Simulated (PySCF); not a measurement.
## Run report: C5H8O2S, NMR shielding calculation

System: C5H8O2S.
Method: GIAO HSE06/pcSseg-1 NMR shielding, non-relativistic, gas phase (PySCF 2.14.0).

Some settings of this run were made unusual or wrong on purpose. The geometry comes from this level: GFN2-xTB. Figures and captions count atoms from 1; the log counts them from 0 in places.

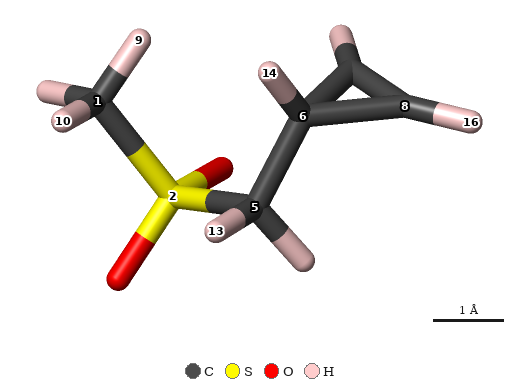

Figure 1. The input geometry (stick view, seen at a tilt; atoms are numbered from 1 in the order of the input).

What the run reported

```csv
quantity,value
outcome,converged
total energy,−743.210947 hartree
HOMO,−7.24 eV
LUMO,−0.70 eV
dipole moment,4.60 D
"isotropic shielding, C",62.7 to 175.2 ppm
"isotropic shielding, S",187.7 ppm
"isotropic shielding, O",98.3 to 122.2 ppm
"isotropic shielding, H",24.0 to 30.0 ppm
hardware,"1 CPU thread, shared host"
wall time,28 s
peak memory,0.89 GiB
```

Diagnosis

Some settings of this run were drawn to be unusual or wrong; see grid = 0. It converged; results that depend on the unusual settings are not reference values.

The input
```
{"job": {"kind": "nmr", "xc": "HSE06", "basis": "pcSseg-1", "pop": true, "grid": 0, "scf": {"max_cycle": 74}}, "charge": 0, "multiplicity": 1}
C     -2.006755     0.581664     0.367008
S     -1.087280    -0.802878    -0.371181
O     -0.657381    -0.401758    -1.683675
O     -1.896950    -1.987206    -0.267729
C      0.381846    -1.001109     0.699504
C      1.130476     0.302528     0.781281
C      1.574291     0.969048    -0.491645
C      2.515740     0.423079     0.215474
H     -1.368613     1.454562     0.365870
H     -2.298038     0.297473     1.369150
H     -2.881458     0.748807    -0.248696
H      0.967648    -1.781952     0.219690
H      0.013612    -1.352557     1.658636
H      0.844870     0.924327     1.626994
H      1.227400     1.468037    -1.360615
H      3.532993     0.166880     0.376007
```

The first line tells a small driver script what to run in PySCF; the rest is the geometry in Å.

Launch command:
```bash
OMP_NUM_THREADS=1 python <driver script> task.json out
```

What the program printed
```
final grid: 14192 points
cycle   1  E = -742.9622412396  dE =  1.876e+00  |g| = 1.164e+00  |ddm| = 3.809e+00
cycle   2  E = -742.2329235726  dE =  7.293e-01  |g| = 2.283e+00  |ddm| = 3.143e+00
cycle   3  E = -743.1966432310  dE = -9.637e-01  |g| = 2.361e-01  |ddm| = 2.429e+00
cycle   4  E = -743.2091191301  dE = -1.248e-02  |g| = 8.608e-02  |ddm| = 3.038e-01
cycle   5  E = -743.2108356436  dE = -1.717e-03  |g| = 2.175e-02  |ddm| = 8.531e-02
cycle   6  E = -743.2109415018  dE = -1.059e-04  |g| = 4.714e-03  |ddm| = 2.407e-02
cycle   7  E = -743.2109463639  dE = -4.862e-06  |g| = 1.443e-03  |ddm| = 6.222e-03
cycle   8  E = -743.2109468291  dE = -4.652e-07  |g| = 4.376e-04  |ddm| = 1.837e-03
cycle   9  E = -743.2109468582  dE = -2.909e-08  |g| = 2.339e-04  |ddm| = 5.067e-04
cycle  10  E = -743.2109468685  dE = -1.031e-08  |g| = 5.463e-05  |ddm| = 2.125e-04
cycle  11  E = -743.2109468691  dE = -6.269e-10  |g| = 1.195e-05  |ddm| = 6.715e-05
converged SCF energy = -743.2109468691

GIAO shielding tensors (ppm)
atom      isotropic    diamagn.    paramagn.     s11        s22        s33       span
  0 C      142.661     257.457    -114.795    114.529    125.284    188.172     73.643
  1 S      187.691    1051.694    -864.003     34.842    182.009    346.221    311.379
  2 O      122.203     403.416    -281.213     78.413    109.491    178.707    100.294
  3 O       98.284     396.768    -298.484     46.659     70.658    177.535    130.876
  4 C      117.112     255.988    -138.876     90.886    113.197    147.253     56.368
  5 C      175.209     245.050     -69.841    132.537    142.184    250.906    118.369
  6 C       62.737     251.615    -188.879    -84.392     89.535    183.067    267.459
  7 C       66.745     260.170    -193.426    -73.681     94.234    179.682    253.363
  8 H       28.679      33.179      -4.499     25.155     28.916     31.967      6.812
  9 H       29.495      30.797      -1.302     26.541     27.244     34.700      8.159
 10 H       28.948      28.680       0.268     26.451     26.941     33.451      7.001
 11 H       29.648      31.554      -1.906     25.488     29.961     33.496      8.008
 12 H       28.475      31.861      -3.385     25.273     28.611     31.542      6.270
 13 H       30.040      31.125      -1.085     23.645     27.723     38.753     15.108
 14 H       23.954      31.906      -7.952     20.266     23.902     27.695      7.429
 15 H       24.394      33.238      -8.844     21.169     24.886     27.126      5.958
```

Hardware: one thread of Arm Neoverse V2. The machine was shared with other jobs.
